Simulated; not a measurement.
# NH3 on Ta(110), ontop start, 2x2 cell: photoemission fingerprints

Aim: how the adsorbate changes the work function, the valence spectrum and the core levels in NH3 on Ta(110), ontop start, 2x2 cell. Spin–orbit coupling is left out of the bands throughout.

Program: an electronic-structure code. Level of theory: DFT, PBE, plane-wave PAW, default files, scalar-relativistic. Results are calculated unless marked as measured.

### 1. The structure

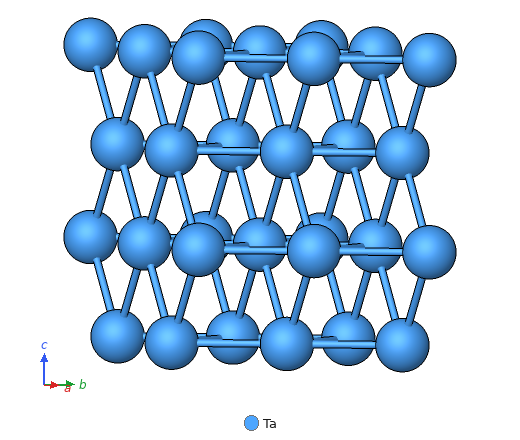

The starting structure, seen from the side, with the c axis up (tantalum blue). 2×2×1 cells are drawn. Some periodic images of atoms are drawn too.

The cell holds 4 atoms: 4 Ta. Cell: a = 3.310 Å, b = 2.867 Å, c = 22.022 Å, α = 90.0°, β = 90.0°, γ = 54.7°. It derives from Ta. Vacuum lies along c.

### 2. The clean face

The clean face is the reference for what the added atoms change.

Input file input.yaml:

```yaml
crystal:
  lattice:
    - [3.31, 0.0, 0.0]
    - [1.655, 2.3405234457, 0.0]
    - [0.0, 0.0, 22.0215703372]
  atoms:
    - { symbol: Ta, position: [0.0, 0.0, 0.659424833] }
    - { symbol: Ta, position: [0.5, 0.0, 0.553141611] }
    - { symbol: Ta, position: [0.0, 0.0, 0.446858389] }
    - { symbol: Ta, position: [0.5, 0.0, 0.340575167] }
kpoints:
  mp_grid: { grid: [16, 16, 1] }
scf:
  occupations: { method: fermi_dirac, width: 0.05 }
  n_extra_bands: 12
hamiltonian:
  xc: pbe
  pseudopotentials: { kind: paw }
output:
  forces: true
  write_potential: true
  volumetric_format: []
  dos:
    projected: true
    de: 0.05
    e_range: [-30, 12]
    method: { smearing: { sigma: 0.1, scheme: gaussian } }
efield:
  axis: 3
  dipole_correction: true
relax:
  f_tol: 0.03
  max_steps: 50
  constraints: [{ sites: [2, 3] }]
```

Run with:

```bash
$ dft run input.yaml --threads 8 --pin off --max-ram 20480MiB --backend cpu --events-out ev --progress --plain --runs-dir out
```

Numbers of over 12 decimals in the logs are rounded to 6 here.

What it wrote:

```text
scf.n_extra_bands = 12 over 26 filled bands (N_el = 52.0): the run solves 38 bands
Engine: dft, aarch64-unknown-linux-gnu
Pseudopotentials: kind: paw
Pseudopotential: Ta, paw, valence charge 13, recommended cutoff 420 eV (normal), Ta.paw
Functional definition: PBE
  parameter kappa = 0.804
  parameter beta = 0.066725
  exchange = pbe_x(kappa = kappa, mu = beta*pi^2/3)
  correlation = pbe_c(beta = beta)
Crystal: 4 atoms, lattice volume = 170.604 Å³
Basis set: ecut = 420 eV, 3347 PW (Γ), exchange–correlation on 48×40×300 points (8 copies of the dense FFT grid, shifted against one another)
Bands: 38, of which v1, the nominal top of the filled ones, is band 26 counted from 1 (25 counted from 0)
Symmetry: 4 space group operations
k-points: 73 of 256
Non-local potential: Ta, projectors of the file, l = 0: 3, l = 1: 2, l = 2: 2, l = 3: 1
PAW form: soft (Blöchl's): semilocal exchange-correlation on the pseudo side does not see the compensation charge
PAW one-centre angular grid: Ta, 590 points (default); XC on 64 Gauss nodes
Initial density: superposition of atomic densities (neutral atoms: chi_scale 0, normalization atom), corrected by the library's trained network
Initial wavefunctions: pseudopotential atomic-orbital guess
Functional: x = pbe(κ = 0.804, μ = 0.219515), c = pbe(β = 0.066725)
SCF iter   1: F=—  HF=-39726.741260 eV  |F-HF|=—  |Δ(HF+E_count)|=         —  Δρ=5.89e-3  dr2=1.22e0  ethr=1.77e-3  p=0.000 e·Å  D=1.55e-13 V/Å  ΔV_dip=-0.00 eV  dr2_dipole=2.81e-6  V_vac-E_F(+/−)=5.02/5.02 eV  ⟨swp⟩=6.7  Hψ=12199  notcnv=0  defer=47
efield: sawtooth ramp at fractional position 0.9500 (placed from the atoms, in the widest stretch of the axis that holds none; the zero of the levels goes with the place), width 0.1000; the density the first Hamiltonian is built on has a dipole p = 0.000 e·Å; the dipole correction subtracts the counter field D = 1.55e-13 V/Å, which shifts the + side's vacuum level by -0.00 eV against the − side's; the planar-averaged density in the ramp window peaks in size at 4.4e-5 e/Å³
preconditioner: auto → LDOS  [metal: Δε(μ)=0.021 eV  Ē_g=5.208 eV  σ=0.050 eV  W_gap=0.10  n_scr=14 (ndim 8)  ℏωp=12.7 eV  f_vac=0.489  D(μ)=5.66/eV (n_scr^D=36)  β→1.0]
SCF iter   2: F=—  HF=-39726.702352 eV  |F-HF|=—  |Δ(HF+E_count)|=   3.89e-2  Δρ=1.70e-3  dr2=9.06e-3  ethr=1.77e-3  p=0.000 e·Å  D=5.84e-6 V/Å  ΔV_dip=-0.00 eV  dr2_dipole=1.32e-6  V_vac-E_F(+/−)=4.85/4.85 eV  ⟨swp⟩=1.0  Hψ=3362  notcnv=0  defer=119
SCF iter   3: F=—  HF=-39726.702121 eV  |F-HF|=—  |Δ(HF+E_count)|=   2.31e-4  Δρ=5.26e-4  dr2=2.55e-3  ethr=1.74e-5  p=-0.000 e·Å  D=-3.85e-7 V/Å  ΔV_dip=0.00 eV  dr2_dipole=7.76e-8  V_vac-E_F(+/−)=4.87/4.87 eV  ⟨swp⟩=2.9  Hψ=5469  notcnv=0  defer=279
SCF iter   4: F=—  HF=-39726.702024 eV  |F-HF|=—  |Δ(HF+E_count)|=   9.71e-5  Δρ=1.36e-4  dr2=1.07e-4  ethr=4.90e-6  p=0.000 e·Å  D=2.06e-6 V/Å  ΔV_dip=-0.00 eV  dr2_dipole=4.67e-12  V_vac-E_F(+/−)=4.86/4.86 eV  ⟨swp⟩=2.4  Hψ=3582  notcnv=0  defer=279
iter 5 did not close the SCF: its close was put off for the readings that it lacked (scf_convergence_deferred on its scf_iter line)
SCF iter   5: F=-39726.702034 eV  HF=-39726.702033 eV  |F-HF|=8.39e-7  |Δ(HF+E_count)|=   8.87e-6  Δρ=3.38e-5  dr2=3.20e-6  ethr=2.06e-7  p=0.000 e·Å  D=1.15e-6 V/Å  ΔV_dip=-0.00 eV  dr2_dipole=4.43e-11  V_vac-E_F(+/−)=4.85/4.85 eV  ⟨swp⟩=2.2  Hψ=3361  notcnv=0  defer=279
SCF iter   6: F=-39726.702035 eV  HF=-39726.702035 eV  |F-HF|=1.40e-7  |Δ(HF+E_count)|=   2.24e-6  Δρ=1.28e-5  dr2=6.56e-7  ethr=6.16e-9  p=0.000 e·Å  D=6.23e-7 V/Å  ΔV_dip=-0.00 eV  dr2_dipole=1.67e-11  V_vac-E_F(+/−)=4.85/4.85 eV  ⟨swp⟩=15.2  Hψ=24231  notcnv=0
SCF 1 converged in 6 iterations: F = -39726.702035 eV  dr2 = 6.56e-7
  greatest PAW one-centre occupation: 0.999 electrons in one spin orbital (limit 2), on the Ta atom at site 3 (counted from 0), in its partial waves of l = 0
relax step   1: F+E_penalty+E_count = -39726.70203505 eV  Δ(F+E_penalty+E_count) = +0.000e0 eV  max|allowed force component| = 4.476e-1 eV/Å  Δτ_max = 0.0000 Å  (6 SCF iters, dr2 threshold 2.25e-5 eV, accepted)
Initial density: handed on by an earlier stage of this run
Initial wavefunctions: those handed on with the density
iter 1 solved again at ethr=2.35e-3 eV; its pass at ethr=3.10e-3 eV (dr2=1.22e0 eV) is discarded
SCF iter   1: F=—  HF=-39726.781910 eV  |F-HF|=—  |Δ(HF+E_count)|=         —  Δρ=1.08e-2  dr2=1.17e0  ethr=2.35e-3  p=0.000 e·Å  D=4.37e-7 V/Å  ΔV_dip=-0.00 eV  dr2_dipole=4.43e-3  V_vac-E_F(+/−)=4.89/4.89 eV  ⟨swp⟩=1.0  Hψ=10552  notcnv=0  defer=236
efield: sawtooth ramp at fractional position 0.9500 (handed on by an earlier solve), width 0.1000; the density the first Hamiltonian is built on has a dipole p = 0.000 e·Å; the dipole correction subtracts the counter field D = 4.37e-7 V/Å, which shifts the + side's vacuum level by -0.00 eV against the − side's; the planar-averaged density in the ramp window peaks in size at 1.8e-5 e/Å³
preconditioner: auto → LDOS  [metal: Δε(μ)=0.003 eV  Ē_g=5.351 eV  σ=0.050 eV  W_gap=0.02  n_scr=14 (ndim 8)  ℏωp=12.7 eV  f_vac=0.497  D(μ)=5.15/eV (n_scr^D=20)  β→1.0]
SCF iter   2: F=—  HF=-39726.719536 eV  |F-HF|=—  |Δ(HF+E_count)|=   6.24e-2  Δρ=6.41e-3  dr2=3.17e-1  ethr=2.25e-3  p=0.015 e·Å  D=1.55e-2 V/Å  ΔV_dip=-0.34 eV  dr2_dipole=1.94e-3  V_vac-E_F(+/−)=4.50/4.84 eV  ⟨swp⟩=2.9  Hψ=4149  notcnv=0  defer=236
SCF iter   3: F=—  HF=-39726.683834 eV  |F-HF|=—  |Δ(HF+E_count)|=   3.57e-2  Δρ=1.89e-3  dr2=2.57e-2  ethr=6.10e-4  p=0.007 e·Å  D=6.93e-3 V/Å  ΔV_dip=-0.15 eV  dr2_dipole=1.18e-3  V_vac-E_F(+/−)=4.71/4.86 eV  ⟨swp⟩=3.2  Hψ=5026  notcnv=0  defer=265
SCF iter   4: F=—  HF=-39726.680060 eV  |F-HF|=—  |Δ(HF+E_count)|=   3.77e-3  Δρ=4.25e-4  dr2=6.83e-4  ethr=4.94e-5  p=0.007 e·Å  D=7.51e-3 V/Å  ΔV_dip=-0.17 eV  dr2_dipole=3.01e-5  V_vac-E_F(+/−)=4.70/4.86 eV  ⟨swp⟩=2.7  Hψ=4707  notcnv=0  defer=268
SCF iter   5: F=—  HF=-39726.680083 eV  |F-HF|=—  |Δ(HF+E_count)|=   2.28e-5  Δρ=1.24e-4  dr2=8.34e-5  ethr=1.31e-6  p=0.007 e·Å  D=7.48e-3 V/Å  ΔV_dip=-0.16 eV  dr2_dipole=1.08e-5  V_vac-E_F(+/−)=4.70/4.86 eV  ⟨swp⟩=2.2  Hψ=3340  notcnv=0  defer=268
SCF iter   6: F=—  HF=-39726.680099 eV  |F-HF|=—  |Δ(HF+E_count)|=   1.58e-5  Δρ=3.85e-5  dr2=1.88e-5  ethr=2.41e-8  p=0.007 e·Å  D=7.30e-3 V/Å  ΔV_dip=-0.16 eV  dr2_dipole=6.77e-6  V_vac-E_F(+/−)=4.70/4.86 eV  ⟨swp⟩=19.3  Hψ=25524  notcnv=0
SCF iter   7: F=-39726.680101 eV  HF=-39726.680102 eV  |F-HF|=9.11e-7  |Δ(HF+E_count)|=   2.76e-6  Δρ=1.30e-5  dr2=1.50e-6  ethr=2.41e-8  p=0.007 e·Å  D=7.23e-3 V/Å  ΔV_dip=-0.16 eV  dr2_dipole=4.41e-8  V_vac-E_F(+/−)=4.70/4.86 eV  ⟨swp⟩=12.6  Hψ=20716  notcnv=0
SCF 2 converged in 7 iterations: F = -39726.680101 eV  dr2 = 1.50e-6
  greatest PAW one-centre occupation: 1.000 electrons in one spin orbital (limit 2), on the Ta atom at site 0 (counted from 0), in its partial waves of l = 0
relax step   2: F+E_penalty+E_count = -39726.68010080 eV  Δ(F+E_penalty+E_count) = +2.193e-2 eV  max|allowed force component| = 8.236e-1 eV/Å  Δτ_max = 0.1931 Å  (7 SCF iters, dr2 threshold 1.25e-5 eV, rejected (line search))
iter 1 solved again at ethr=7.51e-4 eV; its pass at ethr=3.10e-3 eV (dr2=3.90e-1 eV) is discarded
SCF iter   1: F=—  HF=-39726.755644 eV  |F-HF|=—  |Δ(HF+E_count)|=         —  Δρ=5.79e-3  dr2=3.75e-1  ethr=7.51e-4  p=0.007 e·Å  D=7.23e-3 V/Å  ΔV_dip=-0.16 eV  dr2_dipole=4.91e-4  V_vac-E_F(+/−)=4.68/4.84 eV  ⟨swp⟩=1.2  Hψ=9241  notcnv=0  defer=265
efield: sawtooth ramp at fractional position 0.9500 (handed on by an earlier solve), width 0.1000; the density the first Hamiltonian is built on has a dipole p = 0.007 e·Å; the dipole correction subtracts the counter field D = 7.23e-3 V/Å, which shifts the + side's vacuum level by -0.16 eV against the − side's; the planar-averaged density in the ramp window peaks in size at 9.4e-6 e/Å³
preconditioner: auto → LDOS  [metal: Δε(μ)=0.025 eV  Ē_g=5.245 eV  σ=0.050 eV  W_gap=0.12  n_scr=14 (ndim 8)  ℏωp=12.7 eV  f_vac=0.493  D(μ)=5.25/eV (n_scr^D=28)  β→1.0]
SCF iter   2: F=—  HF=-39726.734564 eV  |F-HF|=—  |Δ(HF+E_count)|=   2.11e-2  Δρ=3.31e-3  dr2=7.10e-2  ethr=7.21e-4  p=-0.003 e·Å  D=-2.66e-3 V/Å  ΔV_dip=0.06 eV  dr2_dipole=9.61e-3  V_vac-E_F(+/−)=4.92/4.86 eV  ⟨swp⟩=2.8  Hψ=3966  notcnv=0  defer=266
SCF iter   3: F=—  HF=-39726.725568 eV  |F-HF|=—  |Δ(HF+E_count)|=   9.00e-3  Δρ=1.04e-3  dr2=8.95e-3  ethr=1.37e-4  p=0.003 e·Å  D=3.09e-3 V/Å  ΔV_dip=-0.07 eV  dr2_dipole=6.76e-4  V_vac-E_F(+/−)=4.79/4.86 eV  ⟨swp⟩=2.5  Hψ=4672  notcnv=0  defer=270
SCF iter   4: F=—  HF=-39726.724444 eV  |F-HF|=—  |Δ(HF+E_count)|=   1.12e-3  Δρ=2.44e-4  dr2=4.43e-4  ethr=1.72e-5  p=0.003 e·Å  D=2.69e-3 V/Å  ΔV_dip=-0.06 eV  dr2_dipole=9.94e-5  V_vac-E_F(+/−)=4.80/4.86 eV  ⟨swp⟩=2.1  Hψ=3340  notcnv=0  defer=270
SCF iter   5: F=—  HF=-39726.724443 eV  |F-HF|=—  |Δ(HF+E_count)|=   8.04e-7  Δρ=8.28e-5  dr2=4.48e-5  ethr=8.52e-7  p=0.003 e·Å  D=2.77e-3 V/Å  ΔV_dip=-0.06 eV  dr2_dipole=2.73e-6  V_vac-E_F(+/−)=4.80/4.86 eV  ⟨swp⟩=2.0  Hψ=3333  notcnv=0  defer=270
SCF iter   6: F=—  HF=-39726.724334 eV  |F-HF|=—  |Δ(HF+E_count)|=   1.09e-4  Δρ=1.98e-5  dr2=1.98e-6  ethr=8.62e-8  p=0.003 e·Å  D=2.92e-3 V/Å  ΔV_dip=-0.06 eV  dr2_dipole=5.16e-7  V_vac-E_F(+/−)=4.80/4.86 eV  ⟨swp⟩=2.0  Hψ=3535  notcnv=0  defer=270
SCF iter   7: F=—  HF=-39726.724334 eV  |F-HF|=—  |Δ(HF+E_count)|=   3.79e-7  Δρ=5.95e-6  dr2=1.71e-7  ethr=3.81e-9  p=0.003 e·Å  D=2.96e-3 V/Å  ΔV_dip=-0.07 eV  dr2_dipole=7.09e-9  V_vac-E_F(+/−)=4.80/4.86 eV  ⟨swp⟩=2.5  Hψ=4384  notcnv=0  defer=270
SCF iter   8: F=-39726.724334 eV  HF=-39726.724334 eV  |F-HF|=2.26e-9  |Δ(HF+E_count)|=   8.52e-8  Δρ=1.67e-6  dr2=1.80e-8  ethr=1.92e-10  p=0.003 e·Å  D=3.00e-3 V/Å  ΔV_dip=-0.07 eV  dr2_dipole=1.91e-11  V_vac-E_F(+/−)=4.79/4.86 eV  ⟨swp⟩=16.5  Hψ=21436  notcnv=0
SCF 3 converged in 8 iterations: F = -39726.724334 eV  dr2 = 1.80e-8
relax step   3: F+E_penalty+E_count = -39726.72433416 eV  Δ(F+E_penalty+E_count) = -2.230e-2 eV  max|allowed force component| = 2.027e-2 eV/Å  Δτ_max = 0.0955 Å  (8 SCF iters, accepted)
NSCF: frozen V_eff on 73 k-points
the band table was solved once a step of the walk had ended and its energy, with any forces and stress, was formed, with the checks that follow a solve (13878 applications of the Hamiltonian). They found nothing against the state; the energy, forces and stress were not computed again (output.eigenvalues in the input reference)
WARN: The output density's exchange-correlation potential varies sharply where the density is thin. Do not read a vacuum level from v_tot or v_xc, or from such a field of the output density. On a cell that repeats whose density bears no net charge and no dipole along the vacuum's axis use v_es (v_loc + v_h of the components); under efield.dipole_correction with no amplitude use v_es + v_field, which holds any externa [...]
SCF converged after 8 iterations
Free energy (F): -39726.724334 eV
Harris-Foulkes:  -39726.724334 eV  (|F-HF|=2.26e-9)
Internal energy: -39726.681452 eV  (E = F + TS)
E sigma→0 (E₀):  -39726.702893 eV
Entropy (-TS):   -0.042882 eV (-10.721 meV/atom)
Fermi energy:    5.290179 eV
Dipole field:    D = 0.002992 V/Å  (p = 0.002821 e·Å, saw-weighted, corrected)
Work function:   Φ+ = 4.7948 eV   Φ− = 4.8607 eV
Levels:          The Fermi level and band energies are counted from a zero that moves with the ramp; work functions are not
--- Per-component energies (eV) ---
  E_band       = -1113.534408
  E_kinetic    = 1457.861146
  E_local      = -42247.429408  (includes V_loc(G=0)·N_el)
  E_nonlocal   = 59.619798
  E_hartree    = 20439.310092
  E_xc         = -870.177074
  E_vxc        = -811.295176  (∫ρ·V_xc dr)
  E_paw        = -33585.911834  (= ΣΔE_a)
  E_vpaw       = -450.894263  (= ΣTr[D̂ρ^β])
  E_aug_tail   = 0.000572  (compensation charges beyond the density's cutoff)
  E_efield     = 0.000004  (sawtooth field / dipole correction)
  E_vefield    = 0.003661  (∫n·V_field dr)
  E_ewald      = 15020.045251
  E_smearing   = -0.042882  (= −TS)
  E_closure    = -0.000000  (closes the sum)
  Σ components = -39726.724334   (vs F -39726.724334, Δ=0.00e0)
--- Forces (eV/Å), atoms counted from 1 ---
  atom   1  Ta     0.00000000     0.00000000     0.02027356
  atom   2  Ta     0.00000000    -0.00000000    -0.01148253
  atom   3  Ta     0.00000000    -0.00000000    -0.46748629
  atom   4  Ta     0.00000000     0.00000000     0.45872247
  max |Σ_I F_I| component: 2.72e-5 eV/Å
--- Band table (eV; the first three rows and the last of 73) ---
  k-point 0: bands = [... 22 lower, 4.7882, 5.0032, 5.1144, 5.6802, 5.7221, 5.8677, 6.3114, 6.5660, ... 8 higher]
  k-point 1: bands = [... 22 lower, 4.7965, 5.1463, 5.1564, 5.6066, 5.8198, 5.8825, 6.2195, 6.2712, ... 8 higher]
  k-point 2: bands = [... 22 lower, 4.8581, 5.0399, 5.3916, 5.5289, 5.6027, 5.9124, 6.0532, 6.3325, ... 8 higher]
  k-point 72: bands = [... 22 lower, 4.0229, 4.4821, 4.5083, 4.6812, 5.4757, 5.5239, 5.7528, 7.5447, ... 8 higher]
--- Relaxed structure (3 steps of the walk, 2 accepted, 0 SCFs on fresh bases) ---
  F+E_penalty+E_count = -39726.72433416 eV   max|allowed force component| = 2.027e-2 eV/Å
  atoms:
    - { symbol: Ta, position: [1.1327938433639588e-18, -2.2655876867279176e-18, 0.655087] }
    - { symbol: Ta, position: [0.5, 0, 0.553215] }
    - { symbol: Ta, position: [0.0, 0.0, 0.446858389] }
    - { symbol: Ta, position: [0.5, 0.0, 0.340575167] }
```

Elapsed: 14 s, on 8 threads of Arm Neoverse V2, shared host; peak memory 0.82 GiB.

Relaxation path:

```csv
step,energy less that of the first step (eV),largest force component (eV/Å)
1,0.0000,0.4476
2,0.0219,0.8236
3,-0.0223,0.0203
```

Relaxation step 2 was tried and not accepted.

The run keeps the 4 symmetry operations that it works with, so distortions that break them were not tested.

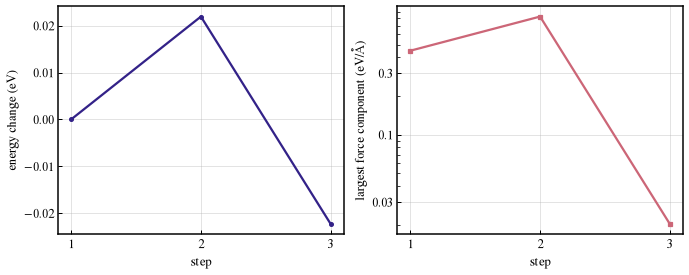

Energy and largest force along the relaxation.

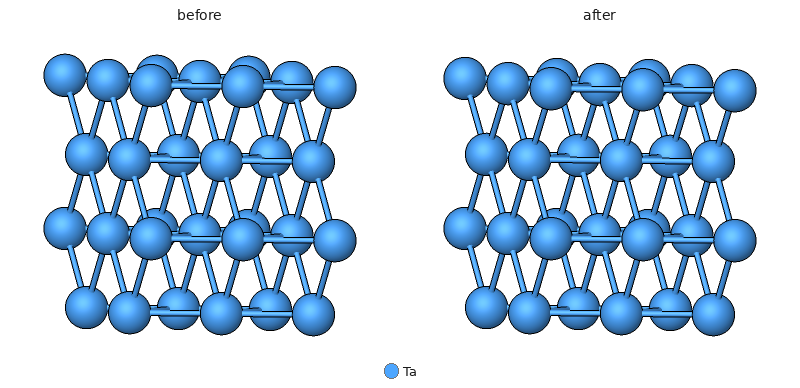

The structure before and after the relaxation, drawn at the same scale.

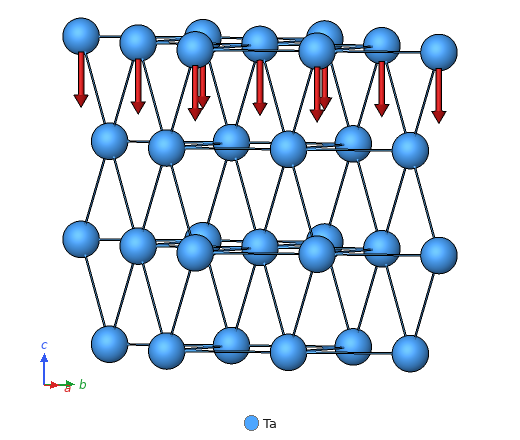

Displacements in the relaxation, exaggerated; the longest in the cell stands for 0.10 Å. 2×2×1 cells are drawn. Some periodic images of atoms are drawn too.

The atoms that moved most (Å):

```csv
atom,dx,dy,dz,length
Ta1,0.000,0.000,-0.096,0.096
```

This step gave:

```yaml
free_energy: -39726.7243 eV
energy_at_zero_smearing: -39726.7029 eV
smearing_term_ts: 0.04288 eV
fermi_energy: 5.290 eV
symmetry_operations: 4
zero_of_energy: Fermi level
share_of_occupied_states_in_no_projected_shell: 0.0179 of the occupied states in the window
dos_at_the_fermi_level: 5.109 states/eV/cell
work_function_upper_face: 4.795 eV
work_function_lower_face: 4.861 eV
```

The DOS has structure finer than the step of the table below, so its rows give means over 1 eV, whole bins alone (the curve runs from -9.18 to 3.83 eV). Peaks (eV: height): total -2.9: 4.94, -1.5: 7.95, -0.3: 7.33, 2.6: 4.95; Ta 5d -2.9: 4.14, -1.5: 7.65, -0.3: 6.18, 2.6: 4.46; Ta 6s -4.9: 0.797, -4.2: 1.16, -3.7: 1.05, -0.2: 0.751; Ta 6p* -0.2: 0.434, 1.2: 0.423, 2.1: 0.271, 2.7: 0.272.

* holds the states left over by the projection beside any projected weight of its own. DOS against E, zero at the Fermi level; means over each step; values in states/eV/cell:

```csv
E (eV),total,Ta 5d,Ta 6s,Ta 6p*
-8,0.00554,2.1e-5,0.00547,5.2e-5
-7,0.205,0.00252,0.199,0.00375
-6,0.463,0.0299,0.419,0.0136
-5,0.772,0.162,0.585,0.0248
-4,2.20,1.27,0.885,0.0485
-3,3.63,2.92,0.632,0.0765
-2,2.71,2.51,0.130,0.0644
-1,6.74,6.23,0.305,0.208
0,5.45,4.57,0.528,0.348
1,2.82,2.27,0.203,0.345
2,3.09,2.73,0.170,0.195
3,4.48,4.07,0.172,0.235
```

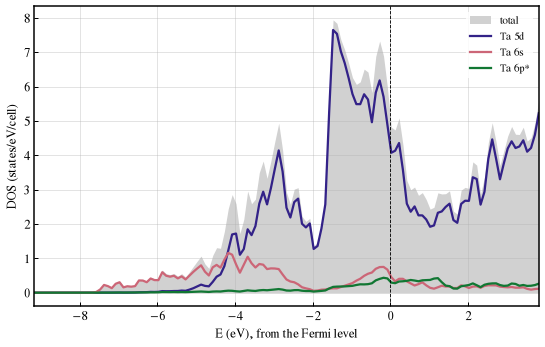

DOS against E.

The planar mean, electrostatic potential oscillates, so the rows of the table below give means over windows of 2 Å about each position, cut where the curve ends. Its maxima inside the range that stand out by 2 % of the span (Å: eV): 8.7: -1.26, 11.0: -1.24, 13.4: -2.26. Its minima: 7.5: -19.7, 9.8: -19.5, 12.2: -19.5, 14.4: -19.6.

From the Fermi level. Planar mean, electrostatic potential against z; means over each step:

```csv
z (Å),"planar mean, electrostatic potential (eV)"
0,4.84
2,4.86
4,4.81
6,0.518
8,-10.5
10,-11.2
12,-11.2
14,-11.1
16,1.07
18,4.76
20,4.79
```

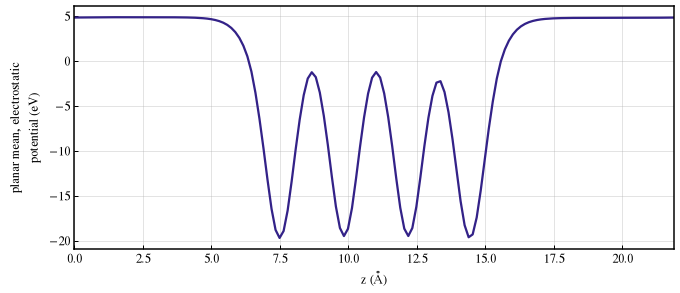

Planar mean, electrostatic potential, plotted against z.

The spectra weight each projected shell by its atomic cross section (Dirac–Hartree–Slater) and angular factor, for unpolarised light with the analyser at 90° from the beam. Broadening, on top of any smearing of the DOS itself: a Gaussian of 0.1 eV and a Lorentzian of 0.2 eV plus 0 times the binding energy (full widths), Fermi edge at 300 K. Each atom is damped by exp[−depth/(λ cos θ)], θ = 0° from the normal, λ from the universal curve. The files freeze Ta 4f, so the spectra stop above those lines. Curves are cut 10 eV under the photon energy, above any shell that the free atom's threshold puts out of reach, or at the lower edge of the window: 9.2 eV at 21.2 eV, 9.2 eV at 40.8 eV, 9.2 eV at 1486.7 eV, 9.2 eV at 5414.7 eV and 9.2 eV at 5950 eV. Dipole terms alone, which is rough above 3 keV; no background, satellites or final-state effects.

How the area divides among the shells (%):

```csv
shell,21.2 eV,40.8 eV,1486.7 eV,5414.7 eV,5950 eV
Ta 6s,0.1,0.2,4.3,10.2,11.2
Ta 5d,99.7,99.7,95.4,89.2,88.2
```

At the Fermi level the DOS is 5.11 states/eV a cell, and on the broadened curves Ta 5d holds 84 % of the total there.

(Continued in part 2 of 4.)

[Logs are printed without paths, hosts, clocks, repeated set-up lines and the standing remarks that a program may print on its own settings, such as how far it seeks lower states.]

[Hosts, paths, dates, database ids (printed as entryN), source tags and the programs' standing remarks are cut or masked in the printed files.]

[Maps of the electrostatic potential energy from the program leave out the sawtooth potential of an applied field or a dipole correction, so their vacuum need not be flat; work functions include it.]
